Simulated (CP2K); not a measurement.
**AM1 run of AlGeNH4O (SMILES [NH2][GeH]1[O][AlH]1)**

What is the vertical ionisation energy of AlGeNH4O at AM1? 

Program for the calculation: CP2K 2026.2.

2 further runs of the same task are left out: 1 that didn't finish, 1 set aside as unsound or not needed.

## Step 1: Starting point

AlGeNH4O has 8 atoms, charge 0, and is taken as a singlet. SMILES: `[NH2][GeH]1[O][AlH]1`. The coordinates come from a PBE0-D4/def2-TZVP relaxation. This is one conformer, not always the lowest.

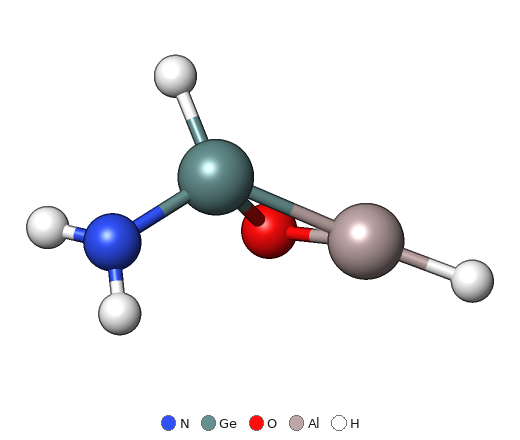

Viewed from a chosen angle; nitrogen blue, germanium teal, oxygen red, aluminium light grey, hydrogen white.

## Step 2: A single-point energy at AM1

Contents of job.inp:

```
&global
 project job
 run_type ENERGY
 print_level MEDIUM
&end global

&force_eval
 method Quickstep
 &dft
  charge 0
  multiplicity 1
  &qs
   method AM1
   eps_default 1.0E-10
   &se
    &coulomb
     cutoff [angstrom] 50
     rc_range [angstrom] 0
    &end coulomb
    &exchange
     cutoff [angstrom] 50
     rc_range [angstrom] 0
    &end exchange
   &end se
  &end qs
  &poisson
   periodic NONE
   poisson_solver ANALYTIC
  &end poisson
  &scf
   scf_guess ATOMIC
   eps_scf 1.0E-06
   max_scf 100
   added_mos 4
   &diagonalization
    algorithm STANDARD
   &end diagonalization
   &mixing
    method DIRECT_P_MIXING
    alpha 0.4
   &end mixing
  &end scf
  &print
   &moments
    periodic F
    reference COM
    max_moment 1
   &end moments
   &mo ON
    energies T
    occupation_numbers T
    ndigits 6
    &each
     qs_scf 0
    &end each
    add_last NUMERIC
   &end mo
   &hirshfeld OFF
   &end hirshfeld
  &end print
 &end dft
 &subsys
  &cell
   abc [angstrom] 18.9 21.5 19.2
   periodic NONE
  &end cell
  &coord
   N     -1.000700     1.330400     0.514400
   Ge     0.239100     0.000100     0.626900
   O      1.177500    -0.346000    -0.983500
   Al     0.431500    -1.856900    -0.769100
   H     -0.662600     2.276400     0.611900
   H     -1.682100     1.271200    -0.226100
   H      1.237900     0.511900     1.685400
   H      0.351700    -3.244100    -1.515600
  &end coord
  &topology
   &center_coordinates
   &end center_coordinates
  &end topology
 &end subsys
&end force_eval
```

Command:

```
$ OMP_NUM_THREADS=1 cp2k.psmp -i job.inp -o job.out
```

The log of the run:

```text
CP2K| version string:                                       CP2K version 2026.2
[...]
 GLOBAL| Method name                                                        CP2K
[...]
 GLOBAL| Run type                                                         ENERGY
[...]
                             - Atoms:                                          8
[...]
                             - Spherical basis functions:                     20
[...]
 Number of electrons:                                                         22
[...]
     1 P_Mix/Diag. 0.40E+00    0.0     0.80066408       -21.6489952424 -2.16E+01
[...]
    21 DIIS/Diag.  0.26E-06    0.0     0.00000063       -26.2520896163 -3.93E-12
  *** SCF run converged in    21 steps ***
  Core-core repulsion energy [eV]:                           1077.92373984814708
  Core Hamiltonian energy [eV]:                             -1162.26815558488943
  Two-electron integral energy [eV]:                        -1260.02254369643333
  Electronic energy [eV]:                                   -1792.27942743310609
  Total energy [eV]:                                         -714.35568758495890
  Atomic reference energy [eV]:                               713.07065778568074
  Heat of formation [kcal/mol]:                               -29.63349349952636
[...]
 SE_DIPOLE| Moment [Debye]          0.35804585       1.08008817       0.58137097
 SE_DIPOLE| Derivative [a.u.]       0.00000000       0.00000000       0.00000000
 ENERGY| Total FORCE_EVAL ( QS ) energy [hartree]            -26.252089616267071
[...]
```

Run time: 1.7 s. Hardware: 1 thread of Intel Xeon at 2.70GHz, shared host; peak memory 0.19 GiB.

## Step 3: The doublet cation

Contents of job.inp:

```
&GLOBAL
   PROJECT job
   RUN_TYPE ENERGY
   PRINT_LEVEL MEDIUM
&END GLOBAL
&FORCE_EVAL
   METHOD Quickstep
   &DFT
      CHARGE 1
      MULTIPLICITY 2
      LSD T
      &QS
         METHOD AM1
         EPS_DEFAULT 1.0E-10
         &SE
            &COULOMB
               CUTOFF [angstrom] 50
               RC_RANGE [angstrom] 0
            &END COULOMB
            &EXCHANGE
               CUTOFF [angstrom] 50
               RC_RANGE [angstrom] 0
            &END EXCHANGE
         &END SE
      &END QS
      &POISSON
         PERIODIC NONE
         POISSON_SOLVER ANALYTIC
      &END POISSON
      &SCF
         SCF_GUESS ATOMIC
         EPS_SCF 1.0E-06
         MAX_SCF 100
         ADDED_MOS 4
         &DIAGONALIZATION
            ALGORITHM STANDARD
         &END DIAGONALIZATION
         &MIXING
            METHOD DIRECT_P_MIXING
            ALPHA 0.4
         &END MIXING
      &END SCF
      &PRINT
         &MOMENTS
            PERIODIC F
            REFERENCE COM
            MAX_MOMENT 1
         &END MOMENTS
         &MO ON
            ENERGIES T
            OCCUPATION_NUMBERS T
            NDIGITS 6
            &EACH
               QS_SCF 0
            &END EACH
            ADD_LAST NUMERIC
         &END MO
         &HIRSHFELD OFF
         &END HIRSHFELD
      &END PRINT
   &END DFT
   &SUBSYS
      &CELL
         ABC 18.9 21.5 19.2
         PERIODIC NONE
      &END CELL
      &COORD
         N     -1.000700     1.330400     0.514400
         Ge     0.239100     0.000100     0.626900
         O      1.177500    -0.346000    -0.983500
         Al     0.431500    -1.856900    -0.769100
         H     -0.662600     2.276400     0.611900
         H     -1.682100     1.271200    -0.226100
         H      1.237900     0.511900     1.685400
         H      0.351700    -3.244100    -1.515600
      &END COORD
      &TOPOLOGY
         &CENTER_COORDINATES
         &END CENTER_COORDINATES
      &END TOPOLOGY
   &END SUBSYS
&END FORCE_EVAL
```

Command:

```
$ OMP_NUM_THREADS=1 cp2k.psmp -i job.inp > job.out 2>&1
```

The log of the run:

```text
CP2K| version string:                                       CP2K version 2026.2
[...]
 GLOBAL| Method name                                                        CP2K
[...]
 GLOBAL| Run type                                                         ENERGY
[...]
                             - Atoms:                                          8
[...]
                             - Spherical basis functions:                     20
[...]
 Number of electrons:                                                         11
[...]
     1 P_Mix/Diag. 0.40E+00    0.0     0.39188361       -21.2184662033 -2.12E+01
[...]
    30 DIIS/Diag.  0.85E-07    0.0     0.00000014       -25.9502753742  2.38E-13
  *** SCF run converged in    30 steps ***
  Core-core repulsion energy [eV]:                           1077.92373984814708
  Core Hamiltonian energy [eV]:                             -1132.91810158618887
  Two-electron integral energy [eV]:                        -1302.29708530413382
  Electronic energy [eV]:                                   -1784.06664423825578
  Total energy [eV]:                                         -706.14290439010870
  Atomic reference energy [eV]:                               713.07065778568074
  Heat of formation [kcal/mol]:                               159.75780120377101
[...]
 SE_DIPOLE| Moment [Debye]          2.38494512       1.74025021       1.22768777
 SE_DIPOLE| Derivative [a.u.]       0.00000000       0.00000000       0.00000000
 ENERGY| Total FORCE_EVAL ( QS ) energy [hartree]            -25.950275374178407
[...]
```

It took 2.4 s on 1 thread of Intel Xeon at 2.70GHz, shared host; peak memory 0.19 GiB.

## Step 4: Outcome

Level: AM1.

| quantity | value |
| --- | --- |
| singlet AlGeNH4O: total energy | -26.25209 Eh |
| singlet AlGeNH4O: dipole moment | 1.28 D |
| singlet AlGeNH4O: HOMO energy | -8.65 eV |
| singlet AlGeNH4O: LUMO energy | -1.23 eV |
| singlet AlGeNH4O: HOMO–LUMO gap | 7.42 eV |
| singlet AlGeNH4O: heat of formation | -29.6 kcal/mol |
| doublet cation: total energy | -25.95028 Eh |
| doublet cation: HOMO energy (highest over α and β) | -14.31 eV |
| doublet cation: LUMO energy (lowest over α and β) | -7.66 eV |
| doublet cation: heat of formation | 159.8 kcal/mol |
| vertical ionisation energy (to the doublet cation) | 8.213 eV |

Removing an electron at fixed nuclei costs 8.21 eV (792 kJ/mol).
